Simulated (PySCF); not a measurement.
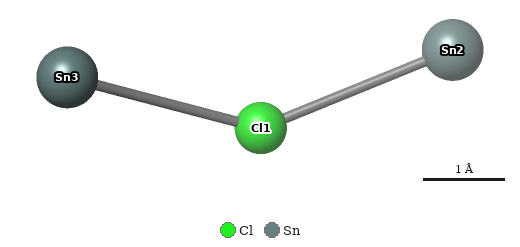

The structure as given in the input (ball-and-stick view, seen at a tilt; atoms are numbered from 1 in the order of the input). Sticks mark near contacts.

# Run report: Sn2Cl (charge +1), frequency calculation

Sn2Cl, charge +1, multiplicity 3, computed with UKS-based PBE0, Cl def2-SVP, Sn def2-SVP with ECP28; non-relativistic Hamiltonian with a scalar-relativistic core potential; density fitting (PySCF 2.14.0).

**Input**
```python
from pyscf import gto, scf, dft
mol = gto.M(atom='''
Cl     0.726417     0.007956     0.000009
Sn    -0.105076     2.451993    -0.000001
Sn    -0.106780    -2.454314    -0.000001''',
    basis={'Cl': 'def2-SVP', 'Sn': 'def2-SVP'},
    ecp={'Sn': 'def2-SVP'},
    charge=1, spin=2)
mf = dft.UKS(mol, xc='PBE0')
mf.grids.atom_grid = (75, 302)
aux = {'Cl': 'def2-universal-JKFIT', 'Sn': 'def2-universal-JKFIT'}
mf = mf.density_fit(auxbasis=aux)
mf.conv_tol = 1e-09
mf.diis_space = 10
mf.max_cycle = 60
mf.verbose = 4
mf.kernel()
```

The script is an equivalent of the set-up of the self-consistent field. The run itself was carried out by a driver, which started from the orbitals of the step before it where there was one and computed the further properties.

Machine: 2 threads of Arm Neoverse V1, 112 GiB of memory available, shared host.

Command:
```bash
OMP_NUM_THREADS=2 python axn.py task.json out
```

**Output**
```
init E= -888.284756866428
  alpha nocc = 31  HOMO = -0.347938150677756  LUMO = -0.237703962830599
  beta  nocc = 29  HOMO = -0.498756803835078  LUMO = -0.266961041906953
  HOMO = -0.347938150678  LUMO = -0.266961041907  gap/eV = 2.20350
cycle= 1 E= -888.2847568665  delta_E= -7.14e-11  |g|= 2.01e-06  |ddm|= 2.46e-05
  alpha nocc = 31  HOMO = -0.347938250723846  LUMO = -0.237704057181062
  beta  nocc = 29  HOMO = -0.498756826878826  LUMO = -0.266960962366105
  HOMO = -0.347938250724  LUMO = -0.266960962366  gap/eV = 2.20350
Extra cycle  E= -888.28475686657  delta_E= -7.03e-11  |g|= 2.02e-06  |ddm|= 2.47e-05
converged SCF energy = -888.28475686657  <S^2> = 2.0062985  2S+1 = 3.004196
```

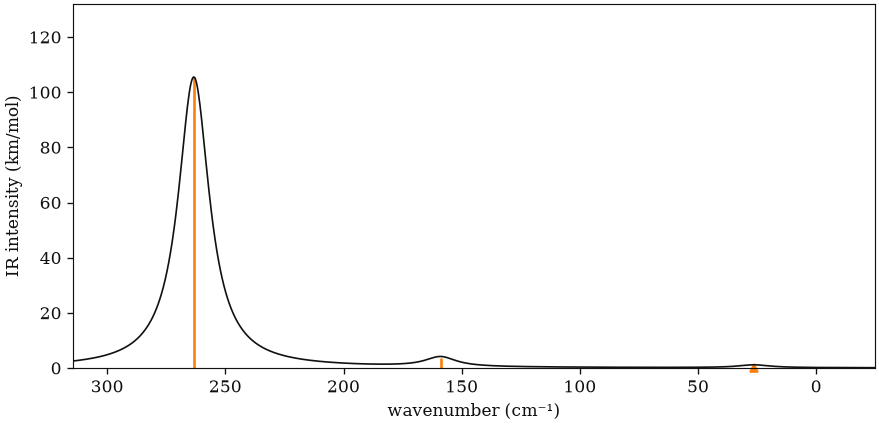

Harmonic infrared spectrum, unscaled: sticks (degenerate modes added up, dark ones marked on the axis) with a Lorentzian envelope of 16 cm⁻¹ full width, scaled to the tallest stick. 3 modes from 26 to 263 cm⁻¹, none imaginary. The strongest line is at 263 cm⁻¹ (106 km/mol). All modes, in cm⁻¹ (km/mol): 26 (1.0), 159 (3.6), 263 (106).

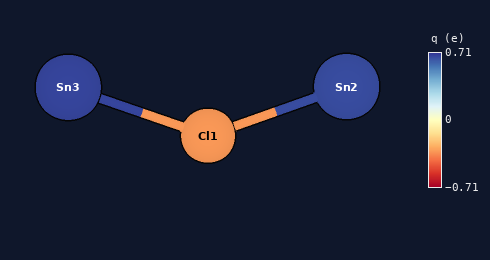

Mulliken charges, as the colour of each atom (ball-and-stick view, seen at a tilt; atoms are numbered from 1 in the order of the input). By element: Cl −0.33 and Sn +0.66 to +0.67 e.

**Summary**

- outcome: converged
- total energy: −888.284757 hartree
- ⟨S²⟩: 2.006
- zero-point energy: 0.001022 hartree
- wavenumbers, lowest and highest: 26 and 263 cm⁻¹
- wall time: 53 s (CPU time 93 s)
- peak memory: 0.71 GiB
